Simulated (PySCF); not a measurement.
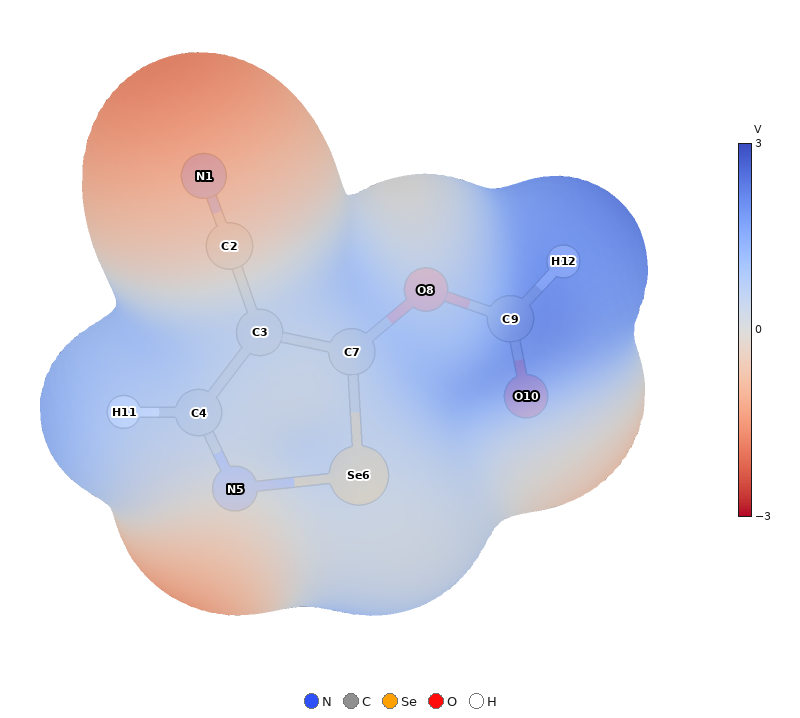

*C₅H₂N₂O₂Se (SMILES N#Cc1cn[se]c1OC=O). The molecular electrostatic potential painted on the density surface at 0.002 e/bohr³, seen at a tilt; the colour scale runs from red (negative) to blue (positive).*

Geometry: GFN2-xTB.

Computed with PySCF 2.14.0, wB97X-D/def2-SVPD, SCF density, gas phase.

```xyz
12

N     1.1605    2.9399    0.9148
C     1.0463    1.8731    0.5110
C     0.9246    0.5675    0.0078
C     2.0021   -0.1760   -0.5566
N     1.7632   -1.3710   -0.9911
Se    0.0630   -1.8427   -0.7753
C    -0.2445   -0.1692   -0.0130
O    -1.4408    0.2646    0.4581
C    -2.4747   -0.5611    0.3670
O    -2.4316   -1.6630   -0.1036
H     3.0018    0.2217   -0.6317
H    -3.3687   -0.0846    0.7867
```

Q: Describe the electrostatic potential map.

A: The most negative region (about −1.7 V) lies over N1, the most positive (about +2.1 V) over C9 and H12. N1 is a likely acceptor of a hydrogen bond.

Q: What dipole moment does the calculation give?

A: Its dipole moment is 3.13 D.

Time and hardware: the TDDFT wB97X-D/def2-SVPD run behind this (12 atoms in its input) took 85 s of wall time on one thread of Intel Xeon Platinum 8488C, with a peak memory of 1.1 GiB. The host was shared with other jobs, which can slow a run.
